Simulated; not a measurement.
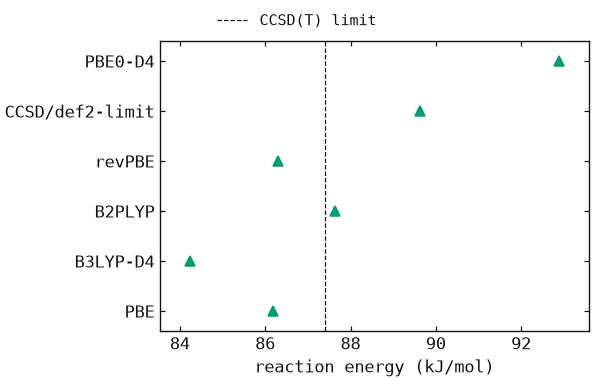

Electronic reaction energy of BNH₃TeF (NB(F)[TeH]) + CH₂ClF (FCCl) → CH₂ClFTe (FC(Cl)[TeH]) + BNH₃F (NBF) (SMILES in brackets) at several levels (functionals in def2-TZVPP unless a basis is named), isolated molecules at PBE0-D4 triple-zeta geometries, minima by their frequencies, no zero-point or thermal terms. The line is frozen-core CCSD(T) at the basis limit (MP2 extrapolated from triple and quadruple zeta, plus CCSD(T) less MP2 in a smaller set). B2PLYP holds a correlation term that converges slowly with the basis, so part of the distance to the limit is basis error. No dispersion term is added to revPBE, B2PLYP and PBE. Core potentials past Kr.

Question: Which level comes closest to the line (CCSD(T) limit), and which misses most?

Answer: Closest B2PLYP (87.6 kJ/mol), against 87.4 kJ/mol; farthest PBE0-D4 (92.9 kJ/mol).

Question: What do zero-point energy and temperature add?

Answer: Zero-point change −6.6 kJ/mol; at 298.15 K and 1 bar the CCSD(T) limit plus thermal terms gives an enthalpy of reaction of 81.3 and a free energy of 80.9 kJ/mol (harmonic PBE0-D4 modes, ideal gas).

Note: outer-core shells are correlated without core-valence functions, which makes the correlated values less sure; spin-orbit coupling is left out, and with Te it can shift these values.
